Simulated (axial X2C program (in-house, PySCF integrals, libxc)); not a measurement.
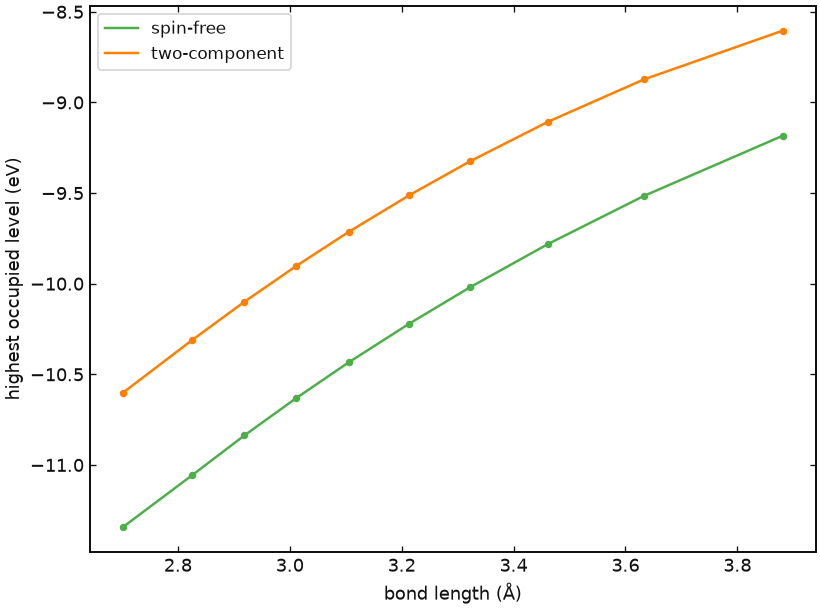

Highest occupied level of AtBa⁺ without and with spin-orbit coupling, each for the lowest determinant of its search. Two-component run: Diatomic molecule, all-electron two-component X2C with atomic mean field, collinear spin, one determinant with the occupation by ω held, closed shells restricted. Computed with an in-house axial X2C program; basis dyall-v2z; with the Gaunt term; method PBE0; charged fragment Ba+; Ω = 0. The other run uses one-electron spin-free X2C with complex orbitals, without the two-electron relativistic terms, so the difference isn't spin-orbit coupling alone; closed shells. Straight lines join the computed points.

**Order the curves at 2.83 Å, where they differ most.**

spin-free −11.06, two-component −10.31 eV, from lowest to highest.

**Give the values at the computed points.**

In eV:
| bond length (Å) | spin-free | two-component |
| --- | --- | --- |
| 2.70 | −11.34 | −10.60 |
| 2.83 | −11.06 | −10.31 |
| 2.92 | −10.84 | −10.10 |
| 3.01 | −10.63 | −9.90 |
| 3.11 | −10.43 | −9.71 |
| 3.21 | −10.22 | −9.51 |
| 3.32 | −10.02 | −9.32 |
| 3.46 | −9.78 | −9.11 |
| 3.63 | −9.52 | −8.87 |
| 3.88 | −9.18 | −8.60 |

Caveats, for all or some of the runs: functional without a current term on a determinant with orbital currents, of the molecule or an atom.

Time and hardware: of two timed runs behind this (inputs of 2 atoms), the shorter took 7.9 s of wall time and the longer 11 s, on one thread (processor not recorded).
